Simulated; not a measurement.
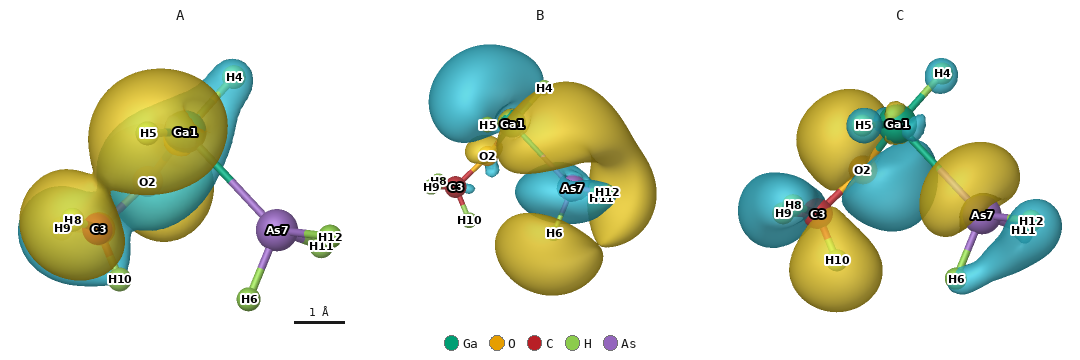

CH8AsGaO. Three frontier orbitals at ±0.06 Å⁻³ᐟ² (yellow and cyan are the two phases), in no order.

The reactant side of a reaction path; geometry: PBE0-D4/def2-TZVP.

These are results of RKS PBE0-D4/def2-TZVPP, not measurements.

Input file:

```
crystal:
  periodic: [false, false, false]
  atoms:
    - {symbol: Ga, position_ang: [-1.166152, 0.284338, 0.963761]}
    - {symbol: O, position_ang: [0.526927, 0.932499, 0.981141]}
    - {symbol: C, position_ang: [1.020677, 1.723032, -0.058737]}
    - {symbol: H, position_ang: [-1.566769, -0.453438, 2.281131]}
    - {symbol: H, position_ang: [-2.123093, 0.930980, -0.101278]}
    - {symbol: H, position_ang: [0.507676, -1.588468, -1.686489]}
    - {symbol: As, position_ang: [-0.325933, -1.898109, -0.466730]}
    - {symbol: H, position_ang: [0.230186, 2.213147, -0.646371]}
    - {symbol: H, position_ang: [1.664671, 2.511218, 0.349014]}
    - {symbol: H, position_ang: [1.631590, 1.134296, -0.759865]}
    - {symbol: H, position_ang: [0.705778, -2.751520, 0.228528]}
    - {symbol: H, position_ang: [-1.105457, -3.037876, -1.084105]}
basis:
  gaussian: {orbitals: def2-TZVPP}
hamiltonian: {xc: pbe0, dispersion: d4}
output: {orbitals: {seedname: orbitals}}
```

Launched as:

```sh
dft run in.yaml --threads 8 --pin off --events-out ev --progress --plain --max-ram 19148MiB
```

Q: Which picture is the HOMO−1, the HOMO and the LUMO?

A: A is the HOMO−1 (−7.54 eV). It lies mainly on O2 (about 50 %), Ga1 (about 10 %), C3 (about 10 %), H5 (about 10 %) and H8 (about 10 %). C is the HOMO (−7.09 eV). It lies mainly on O2 (about 60 %), C3 (about 10 %), H10 (about 10 %) and As7 (about 10 %). B is the LUMO (−0.25 eV). By Hirshfeld shares it lies mainly on Ga1 (about 30 %), As7 (about 30 %), H6 (about 15 %) and H11 (about 10 %).

Q: What is the HOMO–LUMO gap?

A: 6.84 eV between the orbital energies.

Timing: a run of the PBE0-D4/def2-TZVPP calculation behind this (12 atoms in its input) took 3 s on 8 threads of Arm Neoverse V2. The host was shared with other jobs. The program was a development build.
